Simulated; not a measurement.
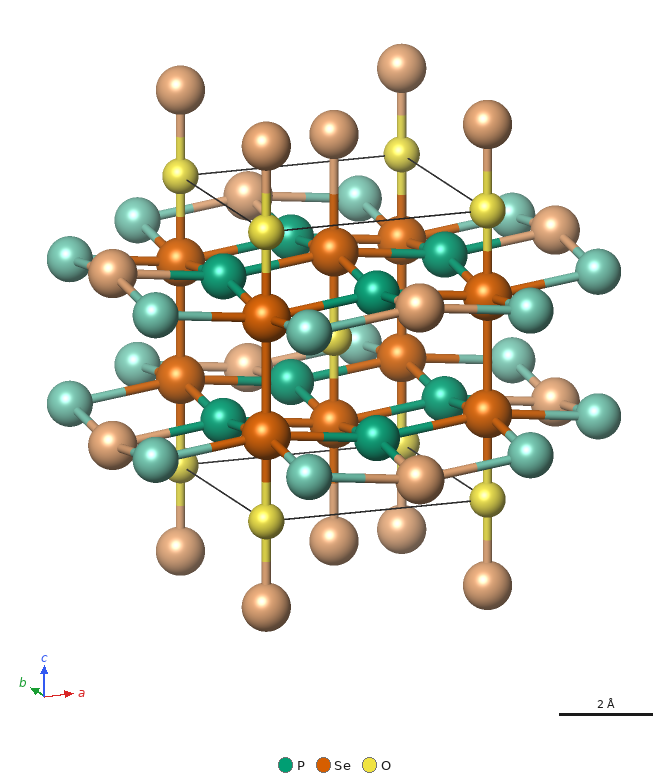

*The input geometry (ball-and-stick view of the cell 2 times as large as that of the calculation, set on its symmetry axes, seen slightly off an axis; neighbours outside the cell are drawn fainter). An atom can appear more than once, as a periodic image.*

Near neighbours in the periodic cell (some may lie outside the picture): P has 4 Se at 2.58 Å; Se has 1 O at 1.92 Å, 4 P at 2.58 Å and 1 Se at 2.62 Å; O has 2 Se at 1.92 Å.

## Band-structure calculation of P$_{2}$Se$_{2}$O

P$_{2}$Se$_{2}$O (5 atoms in the cell), computed with DFT PBE+D3(BJ), scalar-relativistic, plane waves, PAW, no spin polarisation.

The structure was made by a generator, so it may or may not be a known phase.

**Input**
```yaml
crystal:
  lattice:
    - [-2.5635783018, 2.5635783018, 3.2291191643]
    - [2.5635783018, -2.5635783018, 3.2291191643]
    - [2.5635783018, 2.5635783018, -3.2291191643]
  atoms:
    - { symbol: P, position: [0.75, 0.25, 0.5] }
    - { symbol: P, position: [0.25, 0.75, 0.5] }
    - { symbol: Se, position: [0.2970664115, 0.2970664115, 0.0] }
    - { symbol: Se, position: [0.7029335885, 0.7029335885, 0.0] }
    - { symbol: O, position: [0.0, 0.0, 0.0] }
basis:
  ecutwfc: 420
kpoints:
  mp_grid: { grid: [10, 10, 10] }
  band_path:
    path:
      - [[0.0, 0.0, 0.0], [0.0, 0.0, 0.5], [0.25, 0.25, 0.25], [0.0, 0.5, 0.0], [0.0, 0.0, 0.0], [0.5, 0.5, -0.5], [0.40756692, 0.59243308, -0.40756692]]
      - [[-0.40756692, 0.40756692, 0.40756692], [0.0, 0.0, 0.0]]
      - [[0.0, 0.0, 0.5], [-0.31513383, 0.31513383, 0.5]]
      - [[0.5, 0.5, -0.31513383], [0.5, 0.5, -0.5]]
    npoints: 14
hamiltonian:
  xc: pbe
  dispersion: d3bj
scf:
  occupations: { method: gaussian, width: 0.1 }
  n_extra_bands: 12
output:
  forces: true
  stress: true
  eigenvalues: true
  populations: true
  dos: { projected: true, de: 0.02, nscf_kmesh: { grid: [12, 12, 12] } }
  bader: true
  write_density: true
  write_potential: true
  elf: true
  volumetric_format: npy
```

Machine: 1 thread of Intel Xeon @ 2.70GHz, 189 GiB of memory available, shared host.

Launched with:
```bash
dft run input.yaml --threads 1 --pin off --max-ram 2560MiB --backend cpu --events-out ev --progress --plain --runs-dir out
```

**What the program printed**
```
scf.n_extra_bands = 12 over 24 filled bands (N_el = 48.0): the run solves 36 bands
Engine: dft, x86_64-unknown-linux-gnu
Pseudopotentials: kind: paw
Pseudopotential: P, paw, valence charge 5, recommended cutoff 420 eV (normal), P.paw
Pseudopotential: Se, paw, valence charge 16, recommended cutoff 420 eV (normal), Se.paw
Pseudopotential: O, paw, valence charge 6, recommended cutoff 420 eV (normal), O.paw
Functional definition: PBE
  parameter kappa = 0.804
  parameter beta = 0.06672455060314922
  exchange = pbe_x(kappa = kappa, mu = beta*pi^2/3)
  correlation = pbe_c(beta = beta)
Crystal: 5 atoms, lattice volume = 84.886 Å³
Basis set: ecut = 420 eV, 1651 PW (Γ), exchange–correlation on 72×72×72 points (8 copies of the dense FFT grid, shifted against one another)
Bands: 36, of which v1, the nominal top of the filled ones, is band 24 counted from 1 (23 counted from 0)
Symmetry: 16 space group operations
Space group: I4/mmm (ITA 139), of the structure as read, at distance tolerance 4.4e-5 Å
k-points: 102 of 1000
Non-local potential: P, projectors of the file, l = 0: 2, l = 1: 2, l = 2: 2
Non-local potential: Se, projectors of the file, l = 0: 2, l = 1: 2, l = 2: 3, l = 3: 1
Non-local potential: O, projectors of the file, l = 0: 2, l = 1: 2, l = 2: 1
PAW form: soft (Blöchl's): semilocal exchange-correlation on the pseudo side does not see the compensation charge
PAW one-centre angular grid: P, 110 points (default); XC on 64 Gauss nodes
PAW one-centre angular grid: Se, 590 points (default); XC on 64 Gauss nodes
PAW one-centre angular grid: O, 110 points (default); XC on 64 Gauss nodes
Initial density: superposition of atomic densities (neutral atoms: chi_scale 0, normalization atom), corrected by the library's trained network
Initial wavefunctions: pseudopotential atomic-orbital guess
Functional: x = pbe(κ = 0.804, μ = 0.2195149727645171), c = pbe(β = 0.06672455060314922)
SCF iter   1: F=—  HF=-13013.663745 eV  |F-HF|=—  |Δ(HF+E_count)|=         —  Δρ=5.97e-3  dr2=3.45e-2  ethr=1.77e-3  ⟨swp⟩=7.6  Hψ=18864  notcnv=0  defer=130
preconditioner: auto → Kerker (q_TF=auto, 2.481 Å⁻¹)  [metal: Δε(μ)=0.009 eV  Ē_g=12.738 eV  σ=0.100 eV  W_gap=0.05  n_scr=18 (ndim 8)  ℏωp=21.3 eV  f_vac=0.000  D(μ)=2.76/eV (n_scr^D=14)]
SCF iter   2: F=—  HF=-13013.658383 eV  |F-HF|=—  |Δ(HF+E_count)|=   5.36e-3  Δρ=3.45e-3  dr2=1.37e-2  ethr=7.18e-5  ⟨swp⟩=2.0  Hψ=4767  notcnv=0  defer=176
SCF iter   3: F=—  HF=-13013.655465 eV  |F-HF|=—  |Δ(HF+E_count)|=   2.92e-3  Δρ=5.84e-4  dr2=2.95e-4  ethr=2.86e-5  ⟨swp⟩=2.5  Hψ=4467  notcnv=0  defer=176
SCF iter   4: F=—  HF=-13013.655369 eV  |F-HF|=—  |Δ(HF+E_count)|=   9.58e-5  Δρ=2.59e-4  dr2=6.62e-5  ethr=6.15e-7  ⟨swp⟩=2.0  Hψ=5577  notcnv=0  defer=176
SCF iter   5: F=—  HF=-13013.655353 eV  |F-HF|=—  |Δ(HF+E_count)|=   1.63e-5  Δρ=8.88e-5  dr2=9.62e-6  ethr=1.38e-7  ⟨swp⟩=2.0  Hψ=4840  notcnv=0  defer=176
SCF iter   6: F=—  HF=-13013.655354 eV  |F-HF|=—  |Δ(HF+E_count)|=   1.25e-6  Δρ=2.38e-5  dr2=4.80e-7  ethr=2.00e-8  ⟨swp⟩=3.0  Hψ=5942  notcnv=0  defer=176
SCF iter   7: F=-13013.655355 eV  HF=-13013.655355 eV  |F-HF|=4.18e-9  |Δ(HF+E_count)|=   2.69e-7  Δρ=4.80e-6  dr2=2.49e-8  ethr=2.08e-10  ⟨swp⟩=16.1  Hψ=28202  notcnv=0
SCF 1 converged in 7 iterations: F = -13013.655355 eV  dr2 = 2.49e-8
  greatest PAW one-centre occupation: 1.000 electrons in one spin orbital (limit 2), on the Se atom at site 3 (counted from 0), in its partial waves of l = 2
```

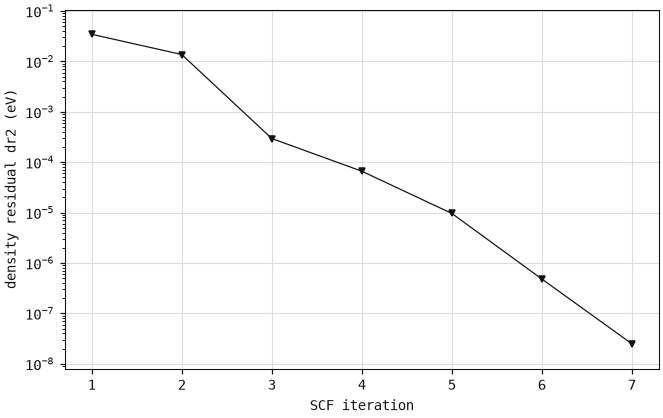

*Convergence of the self-consistent field: density residual dr2 against the SCF iteration.*

The residual falls at every step.

```
NSCF: frozen V_eff on 130 k-points
NSCF: frozen V_eff on 163 k-points
SCF converged after 7 iterations
Free energy (F): -13013.655355 eV
Harris-Foulkes:  -13013.655355 eV  (|F-HF|=4.18e-9)
Internal energy: -13013.640912 eV  (E = F + TS)
E sigma→0 (E₀):  -13013.648133 eV
Entropy (-TS):   -0.014443 eV (-2.889 meV/atom)
Fermi energy:    9.396931 eV
--- Per-component energies (eV) ---
  E_band       = -733.179710
  E_kinetic    = 545.039887
  E_local      = -5560.894587  (includes V_loc(G=0)·N_el)
  E_nonlocal   = -1068.434350
  E_hartree    = 2689.895745
  E_xc         = -401.646098
  E_vxc        = -407.794538  (∫ρ·V_xc dr)
  E_paw        = -5123.282763  (= ΣΔE_a)
  E_vpaw       = 379.108289  (= ΣTr[D̂ρ^β])
  E_aug_tail   = 0.001221  (compensation charges beyond the density's cutoff)
  E_ewald      = -4092.623252
  E_disp       = -1.696716  (pairwise vdW)
  E_smearing   = -0.014443  (= −TS)
  E_closure    = 0.000000  (closes the sum)
  Σ components = -13013.655355   (vs F -13013.655355, Δ=0.00e0)
--- Forces (eV/Å), atoms counted from 1 ---
  atom   1  P      0.00000000    -0.00000000     0.00000000
  atom   2  P     -0.00000000     0.00000000     0.00000000
  atom   3  Se     0.00000000     0.00000000    -0.00200764
  atom   4  Se     0.00000000     0.00000000     0.00200764
  atom   5  O     -0.00000000     0.00000000    -0.00000000
  max |Σ_I F_I| component: 1.97e-31 eV/Å
--- Stress (GPa, compression-positive) ---
        0.011332       0.000000       0.000000
        0.000000       0.011332       0.000000
        0.000000      -0.000000       0.000077
  P = ⅓ Tr σ = 0.0076 GPa (0.076 kbar)
--- Band table (eV; the first three rows and the last of 102) ---
  k-point 0: bands = ["-39.9449", "-39.9161", "-39.9104", "-39.9104", "-39.9025", "-39.9025", "-39.8506", "-39.8486", "-39.8485", "-39.8483", "-10.0829", "-5.3768", "-4.4221", "0.4367", "1.0107", "2.9893", "2.9893", "3.9830", "4.0084", "4.0084", "6.8238", "6.8238", "6.8966", "6.9375", "11.2206", "12.1361", "12.2668", "12.2668", "16.0701", "16.0701", "16.2755", "16.4821", "16.4821", "17.6152", "17.6842", "20.3444"]
  k-point 1: bands = ["-39.9448", "-39.9161", "-39.9104", "-39.9104", "-39.9025", "-39.9025", "-39.8505", "-39.8486", "-39.8485", "-39.8483", "-10.0614", "-5.3331", "-4.4860", "0.1607", "0.5920", "3.2122", "3.4598", "4.0336", "4.0920", "4.2716", "6.2050", "6.9053", "6.9833", "7.5576", "11.2018", "11.9380", "11.9468", "12.6608", "15.1799", "15.6569", "15.9663", "16.0238", "16.6487", "17.8782", "18.8530", "20.8687"]
  k-point 2: bands = ["-39.9448", "-39.9162", "-39.9104", "-39.9104", "-39.9025", "-39.9025", "-39.8504", "-39.8488", "-39.8486", "-39.8482", "-10.0047", "-5.1992", "-4.6430", "-0.3417", "-0.3023", "3.7101", "4.3061", "4.3334", "4.5430", "4.7620", "5.6546", "7.0080", "7.2173", "8.1929", "11.1402", "11.1481", "11.4197", "13.7646", "13.7782", "14.5183", "15.3814", "15.8354", "16.6498", "18.2075", "20.8105", "21.2624"]
  k-point 101: bands = ["-39.9444", "-39.9166", "-39.9103", "-39.9103", "-39.9025", "-39.9025", "-39.8499", "-39.8493", "-39.8490", "-39.8478", "-9.7387", "-6.0490", "-4.2850", "-0.6618", "1.5640", "1.5640", "1.8769", "4.8834", "5.3413", "5.5195", "5.5195", "7.4679", "7.4679", "8.5265", "11.3898", "13.6058", "14.0027", "14.0027", "14.3739", "14.3739", "15.9285", "17.9035", "18.3011", "18.3011", "18.5791", "18.7534"]
--- Löwdin populations: 5 sites ---
  site symbol       q [e]
     0      P      4.9700
     1      P      4.9700
     2     Se     15.4649
     3     Se     15.4649
     4      O      6.7850
  spilling = 0.007192 (of n_electrons = 48.000000)
--- Bader charges: 5 sites ---
  site symbol  charge [e]  shift [e]
     0      P      0.1201     0.0014
     1      P      0.1201     0.0014
     2     Se      0.3582     0.0002
     3     Se      0.3582     0.0002
     4      O     -0.9566     0.0024
  estimated error of the sums over rays = 2.1e-4 e
```

**File bader_charges.tsv**
```
# site	symbol	x_ang	y_ang	z_ang	partial_charge_e	electrons	volume_ang3	relative_density_drop	shared_charge_e	partial_wave_shift_e
# quadrature_error_electrons = 2.1e-4
0	P	0.0000	2.5636	1.6146	0.12012	14.87988	18.99	-	0.12012	0.00141
1	P	2.5636	0.0000	1.6146	0.12012	14.87988	18.99	-	0.12012	0.00141
2	Se	0.0000	0.0000	1.9185	0.35817	33.64183	17.31	-	0.35817	0.00019
3	Se	0.0000	0.0000	4.5397	0.35817	33.64183	17.31	-	0.35817	0.00019
4	O	0.0000	0.0000	0.0000	-0.95658	8.95658	12.29	-	-0.95658	0.00244
```

**File populations.tsv**
```
# site	symbol	l	j	q
# orbitals = lowdin
# n_electrons = 48.000000
# spilling = 0.007192
0	P	0_3S	-	1.848363
0	P	1_3P	-	3.121631
1	P	0_3S	-	1.848363
1	P	1_3P	-	3.121631
2	Se	0_4S	-	1.824357
2	Se	1_4P	-	3.640782
2	Se	2_3D	-	9.999771
3	Se	0_4S	-	1.824357
3	Se	1_4P	-	3.640782
3	Se	2_3D	-	9.999771
4	O	0_2S	-	1.888770
4	O	1_2P	-	4.896227
```

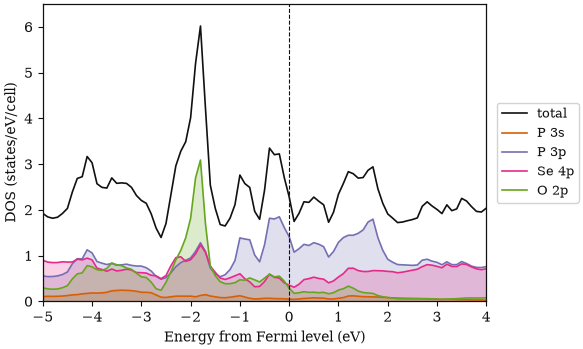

*Density of states (projected on Löwdin-orthogonalised atomic shells), with energies from the Fermi level.*

There are states at the Fermi level: a metal at this level of theory.

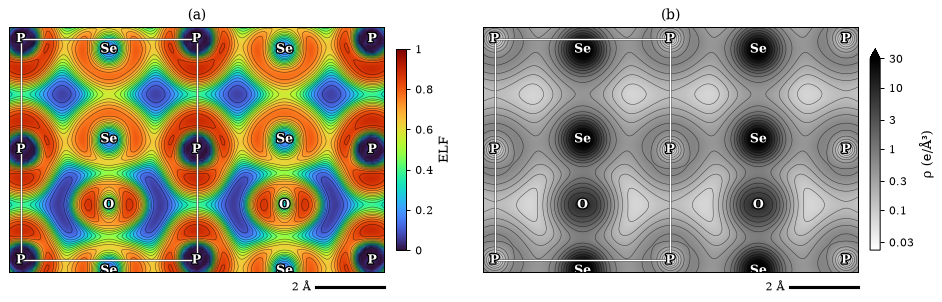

*(a) ELF; (b) valence pseudo-density on the (010) plane of the conventional cell.*

Se–O (1.92 Å): ρ at the midpoint is about 0.84 e/Å³; the ELF peaks at about 0.70 between the atoms. P–Se (2.58 Å): ρ at the midpoint is about 0.43 e/Å³; the ELF peaks at about 0.85 between the atoms (a shared electron pair). Se–Se (2.62 Å): ρ at the midpoint is about 0.43 e/Å³; the ELF peaks at about 0.75 between the atoms, which marks a shared electron pair. Away from the nuclei the density in this plane falls to 0.07 e/Å³ at its lowest. In a PAW calculation such maps are meaningful between the atoms, not at the nuclei.

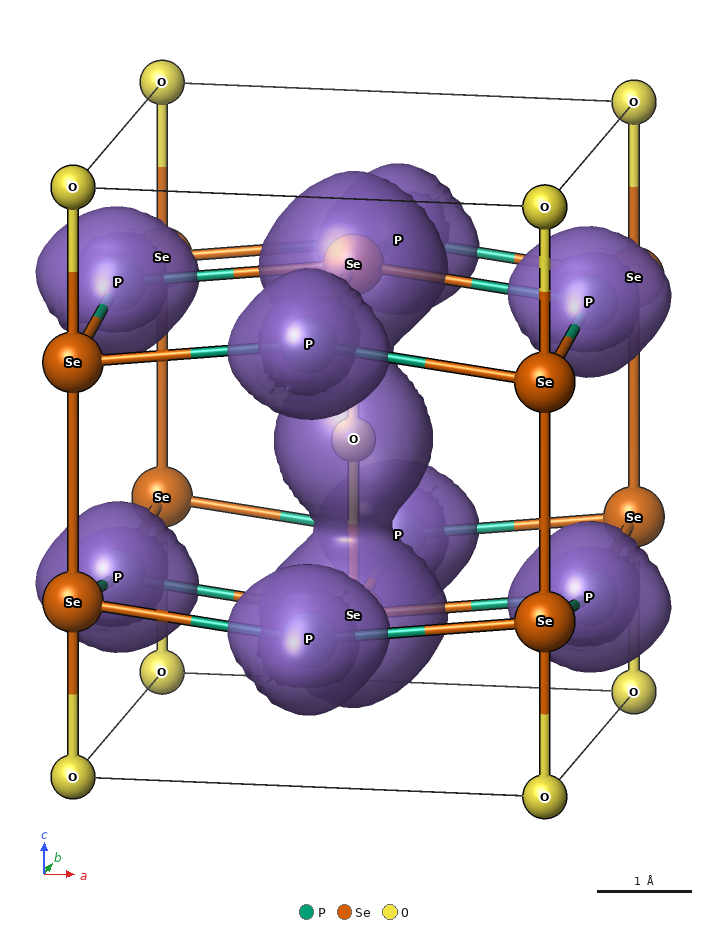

*Isosurface of the valence electron density at 0.6 e/Å³ (purple), seen slightly off an axis. Sticks mark near contacts. The outline is the cell set on symmetry axes.*

At this value the density breaks into separate islands; it holds about 65 % of the electrons treated as valence. It is pinched off along the P–Se (2.58 Å) and Se–Se (2.62 Å) contacts. On the grid the lowest density along these lines, outside the cores, is 0.84 e/Å³ (Se–O, 1.92 Å), 0.43 e/Å³ (P–Se, 2.58 Å) and 0.43 e/Å³ (Se–Se, 2.62 Å).

**Results in brief**

```json
{"quantity": "outcome", "value": "converged"}
{"quantity": "space group (tolerance 0.01 Å)", "value": "I4/mmm (139)"}
{"quantity": "electrons treated", "value": "48"}
{"quantity": "free energy", "value": "−13013.6554 eV"}
{"quantity": "Fermi energy", "value": "9.397 eV"}
{"quantity": "gap on the k-point mesh", "value": "none (metallic)"}
{"quantity": "pressure", "value": "0.01 GPa"}
{"quantity": "largest force (length of the vector)", "value": "0.002 eV/Å"}
{"quantity": "wall time", "value": "76 s"}
{"quantity": "peak memory", "value": "0.61 GiB"}
```
